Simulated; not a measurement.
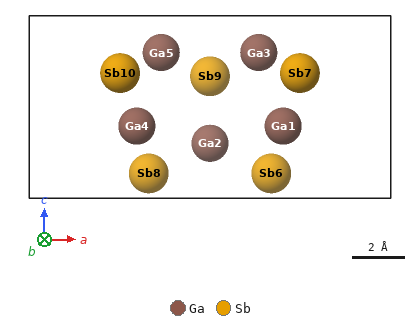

Fig. 1: The structure as given in the input (spheres-only view of the cell of the calculation, with the vacuum cut short, along the b axis; atoms are numbered from 1 in the order of the input). An atom can appear more than once, as a periodic image.

**GaSb: single-point calculation**

The run: single-point calculation of GaSb (10 atoms in the cell). Method and program: DFT, PBE, plane waves, PAW.

The run did not end well. Figures and captions count atoms from 1; the log counts them from 0 in places.

Input file
```yaml
crystal:
  lattice:
    - [17.8, 0.0, 0.0]
    - [0.0, 10.0, 0.0]
    - [0.0, 0.0, 7.0350933061]
  atoms:
    - { symbol: Ga, position: [0.6585882953, 0.4362137063, 0.3951855051] }
    - { symbol: Ga, position: [0.5, 0.611802383, 0.3007234476] }
    - { symbol: Ga, position: [0.6057965693, 0.4984958387, 0.7988130106] }
    - { symbol: Ga, position: [0.3414117047, 0.4362137063, 0.3951855051] }
    - { symbol: Ga, position: [0.3942034307, 0.4984958387, 0.7988130106] }
    - { symbol: Sb, position: [0.6328682796, 0.6155660341, 0.1353262073] }
    - { symbol: Sb, position: [0.6950249013, 0.3107044916, 0.6860672893] }
    - { symbol: Sb, position: [0.3671317204, 0.6155660341, 0.1353262073] }
    - { symbol: Sb, position: [0.5, 0.6662374757, 0.6684925279] }
    - { symbol: Sb, position: [0.3049750987, 0.3107044916, 0.6860672893] }
basis:
  ecutwfc: 420
kpoints:
  mp_grid: { grid: [1, 1, 5] }
hamiltonian:
  xc: pbe
scf:
  occupations: { method: gaussian, width: 0.05 }
  mixing: { algorithm: anderson, beta: 0.9, ndim: 2 }
  eigensolver: { kind: davidson }
output:
  forces: true
  eigenvalues: true
  stress: true
```

Machine: 4 threads of Arm Neoverse V2, 24 GiB of memory available, shared host.

Run as:
```bash
dft run input.yaml --threads 4 --pin off --max-ram 11264MiB --backend cpu --events-out ev --progress --plain --runs-dir out
```

The program's output
```
Engine: dft, aarch64-unknown-linux-gnu
Pseudopotentials: kind: paw
Pseudopotential: Ga, paw, valence charge 13, recommended cutoff 420 eV (normal), Ga.paw
Pseudopotential: Sb, paw, valence charge 15, recommended cutoff 420 eV (normal), Sb.paw
Functional definition: PBE
  parameter kappa = 0.804
  parameter beta = 0.06672455060314922
  exchange = pbe_x(kappa = kappa, mu = beta*pi^2/3)
  correlation = pbe_c(beta = beta)
Crystal: 10 atoms, lattice volume = 1252.247 Å³
Basis set: ecut = 420 eV, 24433 PW (Γ), exchange–correlation on 240×144×96 points (8 copies of the dense FFT grid, shifted against one another)
Bands: 84, of which v1, the nominal top of the filled ones, is band 70 counted from 1 (69 counted from 0)
Symmetry: 2 space group operations
Space group: Pm (ITA 6), of the structure as read, at distance tolerance 1.1e-4 Å
k-points: 3 of 5 (time reversal used)
Non-local potential: Ga, projectors of the file, l = 0: 2, l = 1: 2, l = 2: 3, l = 3: 1
Non-local potential: Sb, projectors of the file, l = 0: 2, l = 1: 2, l = 2: 2, l = 3: 2
PAW form: soft (Blöchl's): semilocal exchange-correlation on the pseudo side does not see the compensation charge
PAW one-centre angular grid: Ga, 590 points (default); XC on 64 Gauss nodes
PAW one-centre angular grid: Sb, 590 points (default); XC on 64 Gauss nodes
Initial density: superposition of atomic densities (neutral atoms: chi_scale 0, normalization atom), corrected by the library's trained network
Initial wavefunctions: pseudopotential atomic-orbital guess
Functional: x = pbe(κ = 0.804, μ = 0.2195149727645171), c = pbe(β = 0.06672455060314922)
SCF iter   1: F=—  HF=-51334.226140 eV  |F-HF|=—  |Δ(HF+E_count)|=         —  Δρ=1.94e-3  dr2=1.65e-1  ethr=1.77e-3  ⟨swp⟩=12.3  Hψ=1055  notcnv=0
preconditioner: auto → Resta (q_TF=auto, 1.894 Å⁻¹)  ε∞=1.6  [insulator: Δε(μ)=1.167 eV  Ē_g=12.663 eV  σ=0.050 eV  W_gap=1.00  n_scr=144 (ndim 2)  ℏωp=10.0 eV  f_vac=0.679  D(μ)=0.00/eV (n_scr^D=0)  ε∞_Penn≈1.6  vacuum switching on, ρ_ref=1.2e-2 e/Å³]
SCF iter   2: F=—  HF=-51334.315972 eV  |F-HF|=—  |Δ(HF+E_count)|=   8.98e-2  Δρ=2.67e-3  dr2=6.22e-1  ethr=1.18e-4  ⟨swp⟩=7.7  Hψ=745  notcnv=0  defer=3  κ⁻¹=1.0e0(r=1)
SCF iter   3: F=—  HF=-51334.213744 eV  |F-HF|=—  |Δ(HF+E_count)|=   1.02e-1  Δρ=6.34e-4  dr2=3.84e-2  ethr=1.18e-4  ⟨swp⟩=6.3  Hψ=679  notcnv=0  defer=4  κ⁻¹=1.0e0(r=1)
SCF iter   4: F=—  HF=-51334.214744 eV  |F-HF|=—  |Δ(HF+E_count)|=   1.00e-3  Δρ=6.02e-4  dr2=2.87e-2  ethr=2.74e-5  ⟨swp⟩=7.0  Hψ=637  notcnv=0  κ⁻¹=1.0e0(r=1)
automatic band count: iteration 4 solves 79 bands in place of 84: the levels show a gap, and the empty bands left out lie too high to hold charge; the band table lists the bands solved (type scf.n_extra_bands for more)
SCF iter   5: F=—  HF=-51334.212224 eV  |F-HF|=—  |Δ(HF+E_count)|=   2.52e-3  Δρ=5.10e-4  dr2=2.14e-2  ethr=2.05e-5  ⟨swp⟩=5.3  Hψ=611  notcnv=0  κ⁻¹=1.0e0(r=1)
SCF iter   6: F=—  HF=-51334.221710 eV  |F-HF|=—  |Δ(HF+E_count)|=   9.49e-3  Δρ=8.43e-4  dr2=8.12e-2  ethr=1.53e-5  ⟨swp⟩=5.0  Hψ=610  notcnv=0  κ⁻¹=1.0e0(r=1)
SCF iter   7: F=—  HF=-51334.211127 eV  |F-HF|=—  |Δ(HF+E_count)|=   1.06e-2  Δρ=3.98e-4  dr2=1.24e-2  ethr=1.53e-5  ⟨swp⟩=6.0  Hψ=613  notcnv=0  κ⁻¹=1.0e0(r=1)
SCF iter   8: F=—  HF=-51334.213959 eV  |F-HF|=—  |Δ(HF+E_count)|=   2.83e-3  Δρ=6.03e-4  dr2=2.63e-2  ethr=8.84e-6  ⟨swp⟩=5.7  Hψ=671  notcnv=0  κ⁻¹=1.0e0(r=1)
SCF iter   9: F=—  HF=-51334.212240 eV  |F-HF|=—  |Δ(HF+E_count)|=   1.72e-3  Δρ=4.64e-4  dr2=2.49e-2  ethr=8.84e-6  ⟨swp⟩=5.0  Hψ=629  notcnv=0  κ⁻¹=1.0e0(r=1)
SCF iter  10: F=—  HF=-51334.213851 eV  |F-HF|=—  |Δ(HF+E_count)|=   1.61e-3  Δρ=5.42e-4  dr2=2.58e-2  ethr=8.84e-6  ⟨swp⟩=5.7  Hψ=670  notcnv=0  κ⁻¹=1.0e0(r=1)
SCF iter  11: F=—  HF=-51334.211303 eV  |F-HF|=—  |Δ(HF+E_count)|=   2.55e-3  Δρ=4.53e-4  dr2=1.54e-2  ethr=8.84e-6  ⟨swp⟩=4.7  Hψ=685  notcnv=0  κ⁻¹=1.0e0(r=1)
SCF iter  12: F=—  HF=-51334.219364 eV  |F-HF|=—  |Δ(HF+E_count)|=   8.06e-3  Δρ=7.78e-4  dr2=6.75e-2  ethr=8.84e-6  ⟨swp⟩=5.0  Hψ=661  notcnv=0  κ⁻¹=1.0e0(r=1)
SCF iter  13: F=—  HF=-51334.211040 eV  |F-HF|=—  |Δ(HF+E_count)|=   8.32e-3  Δρ=3.91e-4  dr2=1.21e-2  ethr=8.84e-6  ⟨swp⟩=5.0  Hψ=609  notcnv=0  κ⁻¹=1.0e0(r=1)
SCF iter  14: F=—  HF=-51334.213532 eV  |F-HF|=—  |Δ(HF+E_count)|=   2.49e-3  Δρ=5.78e-4  dr2=2.30e-2  ethr=8.68e-6  ⟨swp⟩=4.3  Hψ=692  notcnv=0  κ⁻¹=1.0e0(r=1)
SCF iter  15: F=—  HF=-51334.212069 eV  |F-HF|=—  |Δ(HF+E_count)|=   1.46e-3  Δρ=4.60e-4  dr2=2.41e-2  ethr=8.68e-6  ⟨swp⟩=4.7  Hψ=630  notcnv=0  κ⁻¹=1.0e0(r=1)
SCF iter  16: F=—  HF=-51334.214608 eV  |F-HF|=—  |Δ(HF+E_count)|=   2.54e-3  Δρ=5.76e-4  dr2=3.02e-2  ethr=8.68e-6  ⟨swp⟩=5.3  Hψ=667  notcnv=0  κ⁻¹=1.0e0(r=1)
SCF iter  17: F=—  HF=-51334.211220 eV  |F-HF|=—  |Δ(HF+E_count)|=   3.39e-3  Δρ=4.44e-4  dr2=1.44e-2  ethr=8.68e-6  ⟨swp⟩=4.3  Hψ=684  notcnv=0  κ⁻¹=1.0e0(r=1)
SCF iter  18: F=—  HF=-51334.219396 eV  |F-HF|=—  |Δ(HF+E_count)|=   8.18e-3  Δρ=7.89e-4  dr2=6.73e-2  ethr=8.68e-6  ⟨swp⟩=5.3  Hψ=687  notcnv=0  κ⁻¹=1.0e0(r=1)
SCF iter  19: F=—  HF=-51334.211193 eV  |F-HF|=—  |Δ(HF+E_count)|=   8.20e-3  Δρ=4.03e-4  dr2=1.33e-2  ethr=8.68e-6  ⟨swp⟩=5.0  Hψ=611  notcnv=0  κ⁻¹=1.0e0(r=1)
SCF iter  20: F=—  HF=-51334.213719 eV  |F-HF|=—  |Δ(HF+E_count)|=   2.53e-3  Δρ=5.85e-4  dr2=2.30e-2  ethr=8.68e-6  ⟨swp⟩=4.3  Hψ=705  notcnv=0  κ⁻¹=1.0e0(r=1)
SCF iter  21: F=—  HF=-51334.212139 eV  |F-HF|=—  |Δ(HF+E_count)|=   1.58e-3  Δρ=4.71e-4  dr2=2.47e-2  ethr=8.68e-6  ⟨swp⟩=4.7  Hψ=645  notcnv=0  κ⁻¹=1.0e0(r=1)
SCF iter  22: F=—  HF=-51334.215854 eV  |F-HF|=—  |Δ(HF+E_count)|=   3.71e-3  Δρ=6.30e-4  dr2=3.77e-2  ethr=8.68e-6  ⟨swp⟩=5.0  Hψ=669  notcnv=0  κ⁻¹=1.0e0(r=1)
SCF iter  23: F=—  HF=-51334.211245 eV  |F-HF|=—  |Δ(HF+E_count)|=   4.61e-3  Δρ=4.42e-4  dr2=1.41e-2  ethr=8.68e-6  ⟨swp⟩=4.3  Hψ=690  notcnv=0  κ⁻¹=1.0e0(r=1)
SCF iter  24: F=—  HF=-51334.219695 eV  |F-HF|=—  |Δ(HF+E_count)|=   8.45e-3  Δρ=8.07e-4  dr2=6.81e-2  ethr=8.68e-6  ⟨swp⟩=5.3  Hψ=704  notcnv=0  κ⁻¹=1.0e0(r=1)
SCF iter  25: F=—  HF=-51334.211331 eV  |F-HF|=—  |Δ(HF+E_count)|=   8.36e-3  Δρ=4.18e-4  dr2=1.48e-2  ethr=8.68e-6  ⟨swp⟩=5.3  Hψ=612  notcnv=0  κ⁻¹=1.0e0(r=1)
SCF iter  26: F=—  HF=-51334.214059 eV  |F-HF|=—  |Δ(HF+E_count)|=   2.73e-3  Δρ=6.02e-4  dr2=2.36e-2  ethr=8.68e-6  ⟨swp⟩=4.3  Hψ=711  notcnv=0  κ⁻¹=1.0e0(r=1)
SCF iter  27: F=—  HF=-51334.212126 eV  |F-HF|=—  |Δ(HF+E_count)|=   1.93e-3  Δρ=4.75e-4  dr2=2.46e-2  ethr=8.68e-6  ⟨swp⟩=4.7  Hψ=658  notcnv=0  κ⁻¹=1.0e0(r=1)
SCF iter  28: F=—  HF=-51334.217227 eV  |F-HF|=—  |Δ(HF+E_count)|=   5.10e-3  Δρ=6.77e-4  dr2=4.66e-2  ethr=8.68e-6  ⟨swp⟩=5.3  Hψ=642  notcnv=0  κ⁻¹=1.0e0(r=1)
SCF iter  29: F=—  HF=-51334.211099 eV  |F-HF|=—  |Δ(HF+E_count)|=   6.13e-3  Δρ=4.25e-4  dr2=1.32e-2  ethr=8.68e-6  ⟨swp⟩=5.0  Hψ=677  notcnv=0  κ⁻¹=1.0e0(r=1)
SCF iter  30: F=—  HF=-51334.218977 eV  |F-HF|=—  |Δ(HF+E_count)|=   7.88e-3  Δρ=7.90e-4  dr2=6.22e-2  ethr=8.68e-6  ⟨swp⟩=5.3  Hψ=693  notcnv=0  κ⁻¹=1.0e0(r=1)
SCF iter  31: F=—  HF=-51334.211263 eV  |F-HF|=—  |Δ(HF+E_count)|=   7.71e-3  Δρ=4.12e-4  dr2=1.55e-2  ethr=8.68e-6  ⟨swp⟩=5.3  Hψ=623  notcnv=0  κ⁻¹=1.0e0(r=1)
SCF iter  32: F=—  HF=-51334.213833 eV  |F-HF|=—  |Δ(HF+E_count)|=   2.57e-3  Δρ=5.86e-4  dr2=2.28e-2  ethr=7.14e-7  ⟨swp⟩=5.3  Hψ=1006  notcnv=0
Mixer restart at iter 32: flushing history
automatic band count: iteration 32 solves 84 bands in place of 79: the mixing has stalled, and the SCF is to minimise its free energy, so it keeps every band
iteration 32: the SCF's residuals had fallen too slowly under its mixing. It goes on by minimising its free energy, and can end on another state than longer mixing would; under `scf.algorithm: density_mixing` no SCF does so, but by `scf.convergence.dm_fallback`
SCF iter  33: F=—  HF=-51334.212245 eV  |F-HF|=—  |Δ(HF+E_count)|=   1.59e-3  Δρ=6.64e-4  dr2=1.04e-2  ethr=7.14e-7  ⟨swp⟩=5.3  Hψ=1004  notcnv=0
SCF iter  34: F=—  HF=-51334.208280 eV  |F-HF|=—  |Δ(HF+E_count)|=   3.96e-3  Δρ=1.36e-4  dr2=7.71e-4  ethr=7.14e-7  ⟨swp⟩=4.0  Hψ=604  notcnv=0
iter 35 solved again at ethr=1.36e-8 eV; its pass at ethr=5.50e-7 eV (dr2=1.90e-5 eV) is discarded
SCF iter  35: F=—  HF=-51334.208099 eV  |F-HF|=—  |Δ(HF+E_count)|=   1.81e-4  Δρ=3.46e-5  dr2=2.10e-5  ethr=1.36e-8  ⟨swp⟩=4.0  Hψ=1081  notcnv=0
SCF iter  36: F=—  HF=-51334.208088 eV  |F-HF|=—  |Δ(HF+E_count)|=   1.09e-5  Δρ=3.55e-6  dr2=2.21e-7  ethr=1.36e-8  ⟨swp⟩=3.0  Hψ=469  notcnv=0
SCF iter  37: F=-51334.208088 eV  HF=-51334.208088 eV  |F-HF|=1.66e-8  |Δ(HF+E_count)|=   3.19e-9  Δρ=1.21e-6  dr2=1.83e-8  ethr=1.58e-10  ⟨swp⟩=4.0  Hψ=725  notcnv=0
```

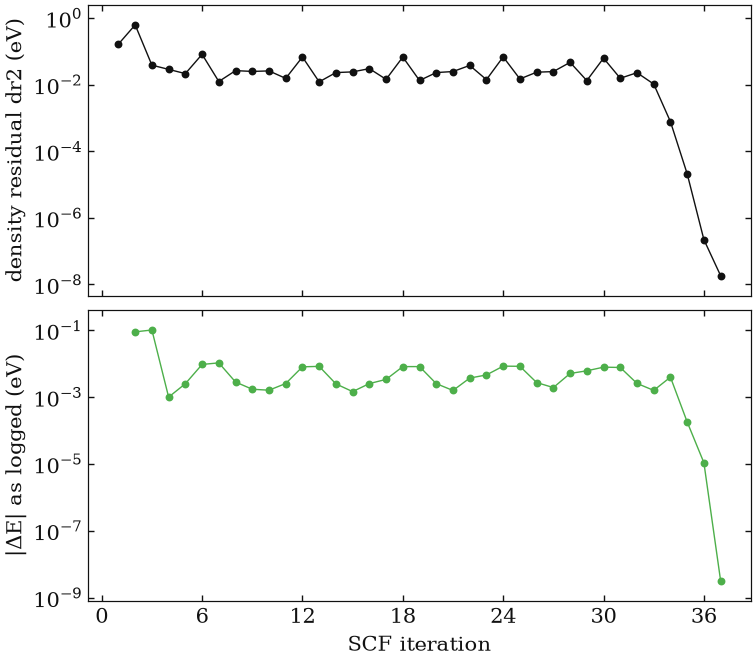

Fig. 2: Convergence of the self-consistent field: density residual dr2 and size of the energy change against the SCF iteration. The run ended after 37 iterations.

```
Error: SIGTERM received: cancelled by the caller after 37 completed SCF iterations
```

Outcome

| quantity | value |
| --- | --- |
| outcome | stopped at the time limit |
| wall time | 61 s (CPU time 4 min) |
| peak memory | 2.1 GiB |

What went wrong

Settings chosen away from the usual ones: scf.mixing.algorithm set to anderson; scf.mixing.beta set to 0.9; scf.mixing.ndim set to 2; scf.eigensolver.kind set to davidson. The run was cut off by its time limit, so the output is incomplete.
